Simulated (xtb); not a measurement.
**CH₆FGeP: calculation of the molecule and its ions (part 1 of 2)**

- system: CH₆FGeP, SMILES F[CH2][GeH2][PH2]
- method: GFN1-xTB, ALPB solvent dmso (xtb 6.7.1)

The run did not end well. The geometry comes from this level: GFN2-xTB.

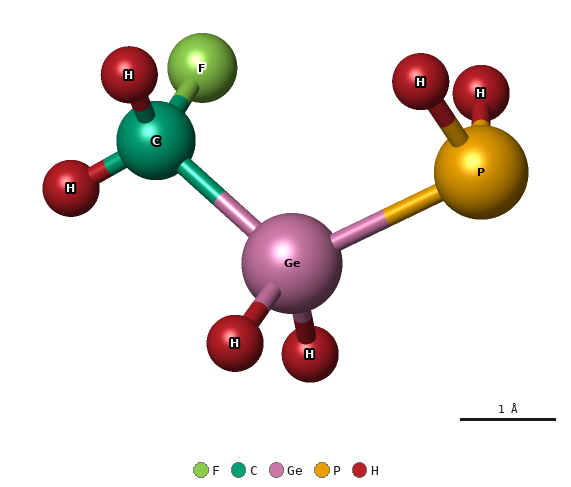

**Figure 1.** The structure as given in the input (ball-and-stick view, seen at a tilt). Sticks mark near contacts.

**Input file (geo.gen)**
```
10 C
 F C Ge P H
   1  1     -1.49598000      0.56999000     -1.24325000
   2  2     -1.20342000     -0.54404000     -0.48406000
   3  3      0.75850000     -0.52029000     -0.05952000
   4  4      1.49733000      1.36454000      1.02411000
   5  5     -1.83277000     -0.49286000      0.40793000
   6  5     -1.49048000     -1.41524000     -1.07395000
   7  5      1.03402000     -1.77957000      0.73075000
   8  5      1.48562000     -0.71587000     -1.36647000
   9  5      0.81409000      2.19430000      0.14529000
  10  5      0.43309000      1.33904000      1.91917000
```

Launched with:
```bash
xtb geo.gen --alpb dmso --vea --molden --parallel 1 > xtb.out 2> xtb.err
```

**The program's output**
```
* xtb version 6.7.1
   ID    Z sym.   atoms
    1    9 F      1
    2    6 C      2
    3   32 Ge     3
    4   15 P      4
    5    1 H      5-10

           -------------------------------------------------
          |                Calculation Setup                |
           -------------------------------------------------

          program call               : xtb geo.gen --alpb dmso --vea --molden --parallel 1
          coordinate file            : geo.gen
          omp threads                :                     1

           -------------------------------------------------
          |                 G F N 1 - x T B                 |
           -------------------------------------------------

      * Hamiltonian:
        H0-scaling (s, p, d)           1.850000    2.250000    2.000000
        zeta-weighting                 0.000000
      * Dispersion:
        s8                             2.400000
        a1                             0.630000
        a2                             5.000000
        s9                             0.000000
      * Repulsion:
        kExp                           1.500000
        rExp                           1.000000
      * Coulomb:
        alpha                          2.000000
        third order                    atomic
        anisotropic                    false
      * Halogen bond correction:
        rad-scale                      1.300000
        damping                        0.440000

      * Solvation model:               ALPB
        Solvent                        dmso
        Parameter file                 internal GFN1-xTB/ALPB
        Dielectric constant                4.6680E+01
        Reference state                gsolv [1 M gas/solution]
        Free energy shift                  7.6243E-03 Eh       4.7843E+00 kcal/mol
        Temperature                        2.9815E+02 K
        Density                            1.1000E+00 kg/L
        Solvent mass                       7.8130E+01 g/mol
        Interaction kernel             P16
        Born radius scaling (c1)           1.7672E+00
        Born radii integrator          GBOBC
        Born offset                        0.0000E+00 a0       0.0000E+00 AA
        H-bond correction              true
        Ion screening                  false
        Surface tension                    1.0000E-05 Eh       1.5569E+01 dyn/cm
        Grid points                               230 per atom

          ...................................................
          :                      SETUP                      :
          :.................................................:
          :  # basis functions                  40          :
          :  # atomic orbitals                  38          :
          :  # shells                           22          :
          :  # electrons                        26          :
          :  # halogen bonds                     0          :
          :  max. iterations                   250          :
          :  Hamiltonian                  GFN1-xTB          :
          :  restarted?                      false          :
          :  GBSA solvation                   true          :
          :  PC potential                    false          :
          :  electronic temp.          300.0000000     K    :
          :  accuracy                    1.0000000          :
          :  -> integral cutoff          0.2500000E+02      :
          :  -> integral neglect         0.1000000E-07      :
          :  -> SCF convergence          0.1000000E-05 Eh   :
          :  -> wf. convergence          0.2000000E-04 e    :
          :  Broyden damping             0.4000000          :
          :  net charge                          0          :
          :  unpaired electrons                  0          :
          ...................................................

 iter      E             dE          RMSdq      gap      omega  full diag
   1    -14.8166184 -0.148166E+02  0.508E+00    6.00       0.0  T
   2    -14.8795488 -0.629304E-01  0.293E+00    5.40       1.0  T
   3    -14.8789835  0.565271E-03  0.140E+00    5.71       1.0  T
   4    -14.8806711 -0.168764E-02  0.450E-01    5.53       1.0  T
   5    -14.8821650 -0.149383E-02  0.278E-01    5.55       1.0  T
   6    -14.8843577 -0.219271E-02  0.267E-02    5.59       1.2  T
   7    -14.8843598 -0.208357E-05  0.788E-03    5.59       4.0  T
   8    -14.8843599 -0.104069E-06  0.240E-03    5.59      13.2  T
   9    -14.8843599 -0.510008E-07  0.330E-04    5.59      95.9  T
  10    -14.8843599 -0.554127E-09  0.145E-04    5.59     218.6  T
  11    -14.8843599 -0.121069E-09  0.493E-05    5.59     640.9  T

   *** convergence criteria satisfied after 11 iterations ***

         #    Occupation            Energy/Eh            Energy/eV
      -------------------------------------------------------------
         1        2.0000           -0.8434701             -22.9520
       ...           ...                  ...                  ...
         7        2.0000           -0.5454070             -14.8413
         8        2.0000           -0.5186491             -14.1132
         9        2.0000           -0.4917515             -13.3812
        10        2.0000           -0.4852486             -13.2043
        11        2.0000           -0.4704879             -12.8026
        12        2.0000           -0.4455867             -12.1250
        13        2.0000           -0.4255604             -11.5801 (HOMO)
        14                         -0.2203014              -5.9947 (LUMO)
        15                         -0.2132849              -5.8038
        16                         -0.1981346              -5.3915
        17                         -0.1950635              -5.3079
        18                         -0.1552220              -4.2238
       ...                                ...                  ...
        38                          1.2441540              33.8552
      -------------------------------------------------------------
                  HL-Gap            0.2052591 Eh            5.5854 eV
             Fermi-level           -0.3229309 Eh           -8.7874 eV

 SCC (total)                   0 d,  0 h,  0 min,  0.007 sec
 SCC setup                      ...        0 min,  0.000 sec (  2.447%)
 Dispersion                     ...        0 min,  0.000 sec (  0.268%)
 classical contributions        ...        0 min,  0.000 sec (  0.082%)
 integral evaluation            ...        0 min,  0.002 sec ( 22.301%)
 iterations                     ...        0 min,  0.003 sec ( 35.997%)
 molecular gradient             ...        0 min,  0.003 sec ( 37.706%)
 printout                       ...        0 min,  0.000 sec (  1.082%)

         :::::::::::::::::::::::::::::::::::::::::::::::::::::
         ::                     SUMMARY                     ::
         :::::::::::::::::::::::::::::::::::::::::::::::::::::
         :: total energy             -14.804384311232 Eh    ::
         :: w/o Gsasa/hb/shift       -14.798851144982 Eh    ::
         :: gradient norm              0.015033776724 Eh/a0 ::
         :: HOMO-LUMO gap              5.585383274679 eV    ::
         ::.................................................::
         :: SCC energy               -14.884359923579 Eh    ::
         :: -> electrostatic           0.033804309425 Eh    ::
         :: -> Gsolv                  -0.009107534785 Eh    ::
         ::    -> Gelec               -0.003574368534 Eh    ::
         ::    -> Gsasa               -0.012324309119 Eh    ::
         ::    -> Ghb                 -0.000833136136 Eh    ::
         ::    -> Gshift               0.007624279005 Eh    ::
         :: repulsion energy           0.083239452216 Eh    ::
         :: dispersion energy         -0.003263839870 Eh    ::
         :: halogen bond corr.         0.000000000000 Eh    ::
         :: add. restraining           0.000000000000 Eh    ::
         :: total charge               0.000000000000 e     ::
         :::::::::::::::::::::::::::::::::::::::::::::::::::::

           -------------------------------------------------
          |        vertical delta SCC EA calculation        |
           -------------------------------------------------

 iter      E             dE          RMSdq      gap      omega  full diag
   1    -14.9785698 -0.149786E+02  0.159E+00    0.19       0.0  T
   2    -14.8993592  0.792106E-01  0.251E+00    0.42       1.0  T
   3    -15.0480923 -0.148733E+00  0.970E-01    0.03       1.0  T
   4    -14.9892146  0.588777E-01  0.167E+00    0.19       1.0  T
   5    -15.0517179 -0.625033E-01  0.611E-01    0.04       1.0  T
   6    -15.0541724 -0.245447E-02  0.383E-01    0.02       1.0  T
   7    -15.0524734  0.169903E-02  0.343E-01    0.03       1.0  T
   8    -15.0530590 -0.585675E-03  0.324E-01    0.03       1.0  T
   9    -15.0396555  0.134035E-01  0.103E+00    0.05       1.0  T
  10    -15.0495895 -0.993395E-02  0.533E-01    0.03       1.0  T
  11    -15.0500490 -0.459569E-03  0.494E-01    0.03       1.0  T
  12    -15.0533901 -0.334105E-02  0.317E-01    0.03       1.0  T
  13    -15.0535712 -0.181072E-03  0.308E-01    0.03       1.0  T
  14    -15.0519883  0.158286E-02  0.563E-01    0.05       1.0  T
  15    -15.0495556  0.243270E-02  0.796E-01    0.06       1.0  T
  16    -15.0485208  0.103483E-02  0.892E-01    0.06       1.0  T
  17    -15.0495696 -0.104881E-02  0.797E-01    0.06       1.0  T
  18    -15.0511912 -0.162163E-02  0.645E-01    0.05       1.0  T
  19    -15.0522605 -0.106928E-02  0.530E-01    0.05       1.0  T
  20    -15.0530617 -0.801191E-03  0.426E-01    0.04       1.0  T
  21    -15.0533663 -0.304561E-03  0.373E-01    0.04       1.0  T
  22    -15.0534368 -0.705950E-04  0.355E-01    0.04       1.0  T
  23    -15.0534630 -0.261933E-04  0.342E-01    0.04       1.0  T
  24    -15.0532267  0.236327E-03  0.329E-01    0.03       1.0  T
  25    -15.0210269  0.321998E-01  0.128E+00    0.10       1.0  T
  26    -15.0203163  0.710562E-03  0.129E+00    0.10       1.0  T
  27    -14.7409721  0.279344E+00  0.517E+00    0.17       1.0  T
  28    -14.7129632  0.280089E-01  0.563E+00    0.21       1.0  T
  29    -14.6704541  0.425091E-01  0.755E+00    0.37       1.0  T
  30    -21.8032059 -0.713275E+01  0.195E+01    0.85       1.0  T
  31    -98.3226925 -0.765195E+02  0.376E+01    1.20       1.0  T
  32   -110.5689393 -0.122462E+02  0.392E+01    1.18       1.0  T
  33   -165.3001270 -0.547312E+02  0.550E+01    1.57       1.0  T
  34   -165.8544978 -0.554371E+00  0.564E+01    1.76       1.0  T
  35   -166.1423684 -0.287871E+00  0.575E+01    1.90       1.0  T
  36   -165.4825657  0.659803E+00  0.554E+01    1.57       1.0  T
  37   -163.1929725  0.228959E+01  0.512E+01    0.81       1.0  T
  38   -162.7290832  0.463889E+00  0.510E+01    0.75       1.0  T
  39   -166.1108087 -0.338173E+01  0.571E+01    1.58       1.0  T
  40   -164.7457711  0.136504E+01  0.541E+01    1.10       1.0  T
  41   -165.6279647 -0.882194E+00  0.559E+01    1.35       1.0  T
  42   -164.9965694  0.631395E+00  0.545E+01    1.14       1.0  T
  43   -164.8228207  0.173749E+00  0.541E+01    1.08       1.0  T
  44   -161.7781630  0.304466E+01  0.498E+01    0.57       1.0  T
  45   -164.0417524 -0.226359E+01  0.522E+01    0.94       1.0  T
  46   -161.7604755  0.228128E+01  0.494E+01    0.60       1.0  T
  47   -161.9641928 -0.203717E+00  0.496E+01    0.65       1.0  T
  48   -160.2903388  0.167385E+01  0.482E+01    0.59       1.0  T
  49   -144.6531100  0.156372E+02  0.429E+01    0.83       1.0  T
  50    -69.5571622  0.750959E+02  0.327E+01    1.01       1.0  T
  51   -163.4490778 -0.938919E+02  0.510E+01    0.68       1.0  T
  52   -164.0699964 -0.620919E+00  0.505E+01    0.16       1.0  T
  53   -164.0702136 -0.217213E-03  0.495E+01    0.36       1.0  T
  54   -164.1743048 -0.104091E+00  0.493E+01    0.45       1.0  T
  55   -163.7798845  0.394420E+00  0.488E+01    0.63       1.0  T
  56   -163.9196545 -0.139770E+00  0.491E+01    0.53       1.0  T
  57   -163.9891877 -0.695332E-01  0.492E+01    0.47       1.0  T
  58   -163.9095523  0.796355E-01  0.490E+01    0.55       1.0  T
  59   -163.9898234 -0.802712E-01  0.491E+01    0.52       1.0  T
  60   -163.2725827  0.717241E+00  0.480E+01    1.14       1.0  T
  61   -163.8446369 -0.572054E+00  0.485E+01    0.98       1.0  T
  62   -163.0347896  0.809847E+00  0.471E+01    1.30       1.0  T
  63   -161.2884289  0.174636E+01  0.464E+01    1.25       1.0  T
  64   -161.4630705 -0.174642E+00  0.465E+01    1.34       1.0  T
  65   -161.7502379 -0.287167E+00  0.475E+01    1.29       1.0  T
  66   -163.1885131 -0.143828E+01  0.486E+01    0.79       1.0  T
  67   -162.5671204  0.621393E+00  0.481E+01    0.98       1.0  T
  68   -162.6465398 -0.794194E-01  0.482E+01    0.90       1.0  T
  69   -162.6115223  0.350175E-01  0.482E+01    0.91       1.0  T
```

The xtb run behind this (10 atoms in its input) lasted 0.3 s of wall time on one thread of Arm Neoverse V2. The host was shared with other jobs, which can slow a run.
